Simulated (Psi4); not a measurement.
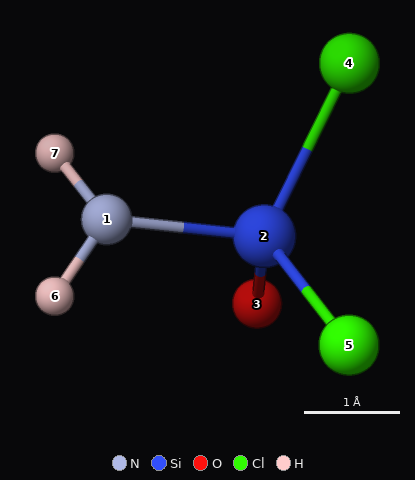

The structure as given in the input (ball-and-stick view, seen at a tilt; atoms are numbered from 1 in the order of the input).

# Single-point calculation, with input and output: SiNH₂Cl₂O

SiNH₂Cl₂O, multiplicity 2, SMILES N[Si]([O])(Cl)Cl, computed with MP2/def2-SVP, UHF (Psi4 1.11).

The geometry comes from this level: PBE0-D4/def2-TZVP.

**Input file (job.py)**
```python
import psi4

psi4.set_memory('1600 MB')
psi4.set_num_threads(1)
psi4.set_output_file('cl2h2nosi.out', False)

molecule = psi4.geometry("""
0 2
N      0.430000    -0.083200     0.976600
Si    -0.271600     0.056200    -0.572500
O      0.783100    -0.791700    -1.455700
Cl    -2.137300    -0.738800    -0.562700
Cl    -0.384500     2.009200    -1.107200
H      1.264300     0.438800     1.199800
H      0.377400    -0.958600     1.475900
symmetry c1
""")

psi4.set_options({
    'basis': 'def2-SVP',
    'reference': 'uhf',
    'scf_type': 'df',
    'num_frozen_docc': 17,
    'orbital_optimizer_package': 'ooo',
})

e_tot = psi4.energy("mp2")
print('E =', round(e_tot, 9))
for k, v in sorted(psi4.core.scalar_variables().items()):
    print(f'{k:45s} {v:18.10f}')
```

Run as:
```bash
python job.py
```

**Output**
```
Psi4 1.11 release

   => Loading Basis Set <=

    Name: DEF2-SVP
    Role: ORBITAL
    Keyword: BASIS

         ---------------------------------------------------------
                                   SCF
                              UHF Reference
                        1 Threads,   1525 MiB Core
         ---------------------------------------------------------

  ==> Geometry <==

    Molecular point group: c1
    Full point group: C1

    Geometry (in Angstrom), charge = 0, multiplicity = 2:

       Center              X                  Y                   Z               Mass
    ------------   -----------------  -----------------  -----------------  -----------------
         N            1.011717125787    -0.326754666450     1.602507162987    14.003074004430
         SI           0.310117125787    -0.187354666450     0.053407162987    27.976926534650
         O            1.364817125787    -1.035254666450    -0.829792837013    15.994914619570
         CL          -1.555582874213    -0.982354666450     0.063207162987    34.968852682000
         CL           0.197217125787     1.765645333550    -0.481292837013    34.968852682000
         H            1.846017125787     0.195245333550     1.825707162987     1.007825032230
         H            0.959117125787    -1.202154666450     2.101807162987     1.007825032230

  Running in c1 symmetry.

  Rotational constants: A =      0.09813  B =      0.06851  C =      0.05430 [cm^-1]
  Rotational constants: A =   2941.92068  B =   2053.81923  C =   1628.02186 [MHz]
  Nuclear repulsion =  364.152728651260588

  Charge       = 0
  Multiplicity = 2
  Electrons    = 65
  Nalpha       = 33
  Nbeta        = 32

  ==> Algorithm <==

  SCF Algorithm Type is DF.
  DIIS enabled.
  MOM disabled.
  Fractional occupation disabled.
  Guess Type is SAD.
  Energy threshold   = 1.00e-08
  Density threshold  = 1.00e-08
  Integral threshold = 1.00e-12

  ==> Primary Basis <==

  Basis Set: DEF2-SVP
    Blend: DEF2-SVP
    Number of shells: 42
    Number of basis functions: 92
    Number of Cartesian functions: 97
    Spherical Harmonics?: true
    Max angular momentum: 2

   => Loading Basis Set <=

    Name: (DEF2-SVP AUX)
    Role: JKFIT
    Keyword: DF_BASIS_SCF

  ==> Integral Setup <==

  DFHelper Memory: AOs need 0.039 GiB; user supplied 1.118 GiB.
  SCF_SUBTYPE=INCORE selected. In-core MEM_DF algorithm will be used.
  Using in-core AOs.

  ==> MemDFJK: Density-Fitted J/K Matrices <==

    J tasked:                   Yes
    K tasked:                   Yes
    wK tasked:                   No
    Memory [MiB]:              1144
    Algorithm:                 Core
    Schwarz Cutoff:           1E-12
    Mask sparsity (%):       2.8828
    Fitting Condition:        1E-10

   => Auxiliary Basis Set <=

  Basis Set: (DEF2-SVP AUX)
    Blend: DEF2-UNIVERSAL-JKFIT
    Number of shells: 176
    Number of basis functions: 574
    Number of Cartesian functions: 691
    Spherical Harmonics?: true
    Max angular momentum: 4

  Minimum eigenvalue in the overlap matrix is 1.4726477687E-02.
  Reciprocal condition number of the overlap matrix is 3.1635383563E-03.
    Using symmetric orthogonalization.

  ==> Pre-Iterations <==

  SCF Guess: Superposition of Atomic Densities via on-the-fly atomic UHF (no occupation information).

   -------------------------
    Irrep   Nso     Nmo
   -------------------------
     A         92      92
   -------------------------
    Total      92      92
   -------------------------

  ==> Iterations <==

                           Total Energy        Delta E     RMS |[F,P]|

   @DF-UHF iter SAD: -1337.30253541730212   -1.33730e+03   0.00000e+00
   @DF-UHF iter   1: -1337.77937062864839   -1.33778e+03   6.47599e-03 ADIIS+DIIS
   @DF-UHF iter   2: -1337.85099149773669   -7.16209e-02   6.57875e-03 EDIIS+DIIS
   @DF-UHF iter   3: -1337.99611537913347   -1.45124e-01   9.94836e-04 ADIIS+DIIS
   @DF-UHF iter   4: -1338.01393938289812   -1.78240e-02   9.83817e-04 ADIIS+DIIS
   @DF-UHF iter   5: -1338.02506638652471   -1.11270e-02   7.23966e-04 ADIIS+DIIS
   @DF-UHF iter   6: -1338.03784442258029   -1.27780e-02   5.68712e-04 ADIIS+DIIS
   @DF-UHF iter   7: -1338.04680282668255   -8.95840e-03   2.90700e-04 ADIIS+DIIS
   @DF-UHF iter   8: -1338.04915974957680   -2.35692e-03   1.53625e-04 ADIIS+DIIS
   @DF-UHF iter   9: -1338.04972080447442   -5.61055e-04   6.79664e-05 DIIS
   @DF-UHF iter  10: -1338.04983681305498   -1.16009e-04   5.56717e-05 DIIS
   @DF-UHF iter  11: -1338.04994413808322   -1.07325e-04   3.78214e-05 DIIS
   @DF-UHF iter  12: -1338.05001446616143   -7.03281e-05   2.50773e-05 DIIS
   @DF-UHF iter  13: -1338.05004970851473   -3.52424e-05   1.24213e-05 DIIS
   @DF-UHF iter  14: -1338.05005503547545   -5.32696e-06   7.56775e-06 DIIS
   @DF-UHF iter  15: -1338.05005617210918   -1.13663e-06   3.15383e-06 DIIS
   @DF-UHF iter  16: -1338.05005629066977   -1.18561e-07   7.74726e-07 DIIS
   @DF-UHF iter  17: -1338.05005630007236   -9.40258e-09   2.76515e-07 DIIS
   @DF-UHF iter  18: -1338.05005630110554   -1.03319e-09   1.16313e-07 DIIS
   @DF-UHF iter  19: -1338.05005630133815   -2.32603e-10   7.84572e-08 DIIS
   @DF-UHF iter  20: -1338.05005630152755   -1.89402e-10   6.89293e-08 DIIS
   @DF-UHF iter  21: -1338.05005630167943   -1.51886e-10   6.59437e-08 DIIS
   @DF-UHF iter  22: -1338.05005630183996   -1.60526e-10   6.32420e-08 DIIS
   @DF-UHF iter  23: -1338.05005630209325   -2.53294e-10   5.91798e-08 DIIS
   @DF-UHF iter  24: -1338.05005630261917   -5.25915e-10   5.04551e-08 DIIS
   @DF-UHF iter  25: -1338.05005630340224   -7.83075e-10   3.46503e-08 DIIS
   @DF-UHF iter  26: -1338.05005630377218   -3.69937e-10   2.38141e-08 DIIS
   @DF-UHF iter  27: -1338.05005630386040   -8.82210e-11   1.56404e-08 DIIS
   @DF-UHF iter  28: -1338.05005630389519   -3.47882e-11   7.14235e-09 Converged
  Energy and wave function converged.

  ==> Post-Iterations <==

   @Spin Contamination Metric:   7.437781534E-03
   @S^2 Expected:                7.500000000E-01
   @S^2 Observed:                7.574377815E-01
   @S   Expected:                5.000000000E-01
   @S   Observed:                5.000000000E-01

    Orbital Energies [Eh]
    ---------------------

    Alpha Occupied:

       1A   -104.805206     2A   -104.805159     3A    -68.876072
       4A    -20.633692     5A    -15.567641     6A    -10.570166
       7A    -10.570132     8A     -8.044661     9A     -8.044627
      10A     -8.042127    11A     -8.042092    12A     -8.041992
      13A     -8.041959    14A     -6.236135    15A     -4.348329
      16A     -4.347911    17A     -4.347032    18A     -1.381156
      19A     -1.162270    20A     -1.120129    21A     -1.102176
      22A     -0.737127    23A     -0.691616    24A     -0.688210
      25A     -0.635605    26A     -0.608725    27A     -0.583496
      28A     -0.537020    29A     -0.502787    30A     -0.496450
      31A     -0.479996    32A     -0.466169    33A     -0.445296

    Alpha Virtual:

      34A      0.162888    35A      0.187543    36A      0.229289
      37A      0.235572    38A      0.255135    39A      0.295552
      40A      0.309294    41A      0.499600    42A      0.554732
      43A      0.577401    44A      0.579762    45A      0.642724
      46A      0.708889    47A      0.768709    48A      0.803111
      49A      0.805714    50A      0.856895    51A      0.897840
      52A      0.958415    53A      0.995053    54A      1.006977
      55A      1.009845    56A      1.012759    57A      1.016159
      58A      1.018769    59A      1.045849    60A      1.060609
      61A      1.083065    62A      1.120115    63A      1.128183
      64A      1.206419    65A      1.224679    66A      1.228911
      67A      1.244255    68A      1.269055    69A      1.288807
      70A      1.321300    71A      1.375485    72A      1.387095
      73A      1.389286    74A      1.569493    75A      1.572367
      76A      1.675978    77A      1.701022    78A      1.871953
      79A      1.985224    80A      2.157811    81A      2.436083
      82A      2.449754    83A      2.860953    84A      2.873080
      85A      2.889240    86A      2.937274    87A      3.056241
      88A      3.070079    89A      3.088747    90A      3.443779
      91A      3.517979    92A      3.657746

    Beta Occupied:

       1A   -104.805207     2A   -104.805160     3A    -68.876648
       4A    -20.594218     5A    -15.564009     6A    -10.570172
       7A    -10.570139     8A     -8.044713     9A     -8.044680
      10A     -8.042066    11A     -8.042032    12A     -8.041988
      13A     -8.041955    14A     -6.237007    15A     -4.349097
      16A     -4.348847    17A     -4.347948    18A     -1.239079
      19A     -1.145937    20A     -1.117162    21A     -1.102203
      22A     -0.717272    23A     -0.689210    24A     -0.611350
      25A     -0.588586    26A     -0.584582    27A     -0.518729
      28A     -0.501742    29A     -0.491110    30A     -0.476941
      31A     -0.464648    32A     -0.437496

    Beta Virtual:

      33A      0.046445    34A      0.165435    35A      0.223083
      36A      0.229707    37A      0.238472    38A      0.257262
      39A      0.297014    40A      0.325930    41A      0.498871
      42A      0.555613    43A      0.580541    44A      0.583147
      45A      0.673577    46A      0.707914    47A      0.772678
      48A      0.803373    49A      0.809686    50A      0.861176
      51A      0.898279    52A      0.965958    53A      1.007706
      54A      1.010139    55A      1.012463    56A      1.013167
      57A      1.018956    58A      1.026626    59A      1.049846
      60A      1.062178    61A      1.094866    62A      1.122544
      63A      1.134875    64A      1.206761    65A      1.228752
      66A      1.246326    67A      1.267630    68A      1.268978
      69A      1.301582    70A      1.326095    71A      1.398318
      72A      1.399810    73A      1.471747    74A      1.574479
      75A      1.594304    76A      1.689600    77A      1.703704
      78A      1.875036    79A      1.984871    80A      2.158943
      81A      2.444329    82A      2.451056    83A      2.890982
      84A      2.929986    85A      3.000009    86A      3.001360
      87A      3.089629    88A      3.090626    89A      3.148200
      90A      3.461057    91A      3.549016    92A      3.659535

    Final Occupation by Irrep:
              A
    DOCC [    32 ]
    SOCC [     1 ]
    NA   [    33 ]
    NB   [    32 ]

  @DF-UHF Final Energy: -1338.05005630389792

   => Energetics <=

    Nuclear Repulsion Energy =            364.1527286512605883
    One-Electron Energy =               -2575.3904765893203148
    Two-Electron Energy =                 873.1876916341617516
    Total Energy =                      -1338.0500563038981454

  UHF NO Occupations:
  HONO-2 :   31  A 1.9986825
  HONO-1 :   32  A 1.9985803
  HONO-0 :   33  A 1.0000000
  LUNO+0 :   34  A 0.0014197
  LUNO+1 :   35  A 0.0013175
  LUNO+2 :   36  A 0.0005996
  LUNO+3 :   37  A 0.0003405

Computation Completed

Properties will be evaluated at   0.000000,   0.000000,   0.000000 [a0]

Properties computed using the SCF density matrix

 Multipole Moments:

 ------------------------------------------------------------------------------------
     Multipole            Electronic (a.u.)      Nuclear  (a.u.)        Total (a.u.)
 ------------------------------------------------------------------------------------

 L = 1.  Multiply by 2.5417464519 to convert [e a0] to [Debye]
 Dipole X            :         -3.4932676            3.8836011            0.3903334
 Dipole Y            :          1.5422962           -1.6691069           -0.1268106
 Dipole Z            :         -3.4424177            4.0571770            0.6147593
 Magnitude           :                                                    0.7391685

 ------------------------------------------------------------------------------------

	total time  =          3 seconds =       0.05 minutes

  //>>>>>>>>>>>>>>>>>>>>>>>>>>>>>>>>>>>//
  //               DFMP2               //
  //<<<<<<<<<<<<<<<<<<<<<<<<<<<<<<<<<<<//

   => Loading Basis Set <=

    Name: (DEF2-SVP AUX)
    Role: RIFIT
    Keyword: DF_BASIS_MP2

	 --------------------------------------------------------
	                          DF-MP2
	      2nd-Order Density-Fitted Moller-Plesset Theory
	              UMP2 Wavefunction,   1 Threads

	 --------------------------------------------------------

	 --------------------------------------------------------
	                 NBF =    92, NAUX =   310
	 --------------------------------------------------------
	   CLASS    FOCC     OCC    AOCC    AVIR     VIR    FVIR
	   ALPHA      17      33      16      59      59       0
	    BETA      17      32      15      60      60       0
	 --------------------------------------------------------

	-----------------------------------------------------------
	 ==================> DF-MP2 Energies <====================
	-----------------------------------------------------------
	 Reference Energy          =   -1338.0500563038979180 [Eh]
	 Singles Energy            =      -0.0000000000000000 [Eh]
	 Same-Spin Energy          =      -0.1747476715039201 [Eh]
	 Opposite-Spin Energy      =      -0.4842128026123332 [Eh]
	 Correlation Energy        =      -0.6589604741162534 [Eh]
	 Total Energy              =   -1338.7090167780140746 [Eh]
	-----------------------------------------------------------
	 ================> DF-SCS-MP2 Energies <==================
	-----------------------------------------------------------
	 SCS Same-Spin Scale       =       0.3333333333333333 [-]
	 SCS Opposite-Spin Scale   =       1.2000000000000000 [-]
	 SCS Same-Spin Energy      =      -0.0582492238346400 [Eh]
	 SCS Opposite-Spin Energy  =      -0.5810553631347999 [Eh]
	 SCS Correlation Energy    =      -0.6393045869694399 [Eh]
	 SCS Total Energy          =   -1338.6893608908674196 [Eh]
	-----------------------------------------------------------

	total time  =          0 seconds =       0.00 minutes
```

**Standard output**
```
E = -1338.709016778
CURRENT CORRELATION ENERGY                         -0.6589604741
CURRENT ENERGY                                  -1338.7090167780
CURRENT REFERENCE ENERGY                        -1338.0500563039
CUSTOM SCS-MP2 CORRELATION ENERGY                  -0.6393045870
CUSTOM SCS-MP2 TOTAL ENERGY                     -1338.6893608909
HF KINETIC ENERGY                                1337.6675079481
HF POTENTIAL ENERGY                             -2675.7175642520
HF TOTAL ENERGY                                 -1338.0500563039
HF VIRIAL RATIO                                     2.0002859816
MP2 CORRELATION ENERGY                             -0.6589604741
MP2 DOUBLES ENERGY                                 -0.6589604741
MP2 OPPOSITE-SPIN CORRELATION ENERGY               -0.4842128026
MP2 SAME-SPIN CORRELATION ENERGY                   -0.1747476715
MP2 SINGLES ENERGY                                 -0.0000000000
MP2 TOTAL ENERGY                                -1338.7090167780
NUCLEAR REPULSION ENERGY                          364.1527286513
ONE-ELECTRON ENERGY                             -2575.3904765893
SCF ITERATION ENERGY                            -1338.0500563039
SCF ITERATIONS                                     28.0000000000
SCF TOTAL ENERGY                                -1338.0500563039
SCS-MP2 CORRELATION ENERGY                         -0.6393045870
SCS-MP2 TOTAL ENERGY                            -1338.6893608909
TWO-ELECTRON ENERGY                               873.1876916342
```

**Key numbers**

```tsv
quantity	value
outcome	converged
total energy	−1338.709017 hartree
SCF energy	−1338.050056 hartree
MP2 energy	−1338.709017 hartree
correlation energy	−0.658960 hartree
basis functions	92
⟨S²⟩	0.757
hardware	1 thread of Intel Xeon (Sapphire Rapids), 16 GiB of memory available, shared host
wall time	4.2 s
peak memory	0.21 GiB
```
